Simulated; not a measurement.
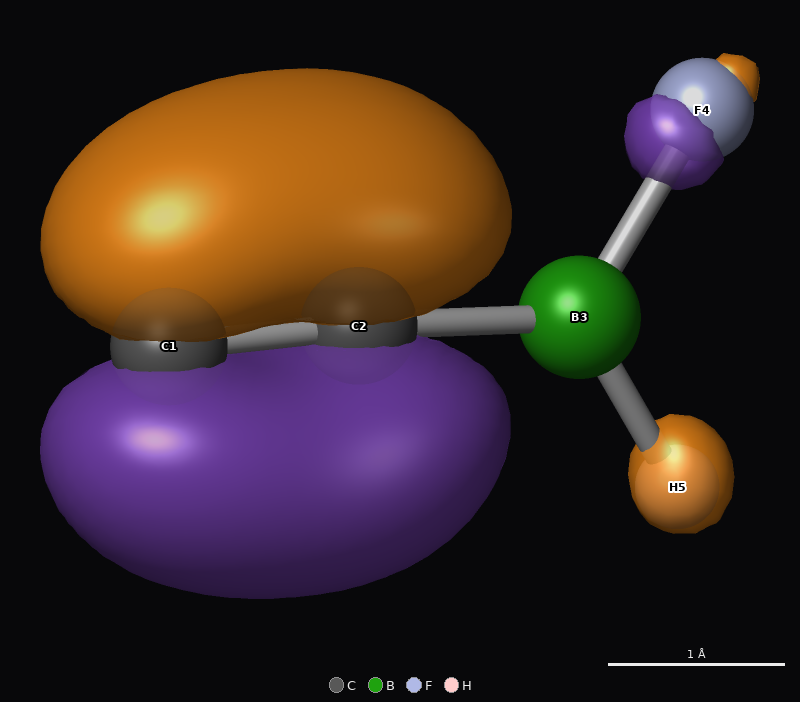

Figure. C$_{2}$HBF (charge −1). The HOMO at ±0.15 Å⁻³ᐟ² (orange and purple are the two phases), seen at a tilt.

Geometry: PBE-D3(BJ)/def2-SVPD.

Computed with an electronic-structure code, isolated molecule in a Gaussian basis; Kohn-Sham density functional theory, functional PBE0.

```xyz
5

C     1.5662   -1.8003   -0.1725
C     0.7893   -0.8229    0.0746
B    -0.1434    0.3081    0.2777
F    -0.2561    0.9854    1.4883
H    -0.9065    0.7716   -0.5692
```

Question: Describe this orbital and give its energy.

Answer: Its weight (Hirshfeld) is mainly on C2 (about 45 %) and C1 (about 45 %); it is symmetric in the molecular plane (an in-plane orbital: σ, lone-pair or in-plane π type). Its energy is −1.75 eV.

Run time: the run behind this (5 atoms in its input) took 4.2 s of wall time on one thread of Arm Neoverse V1. The host was shared, and the program was a development build.
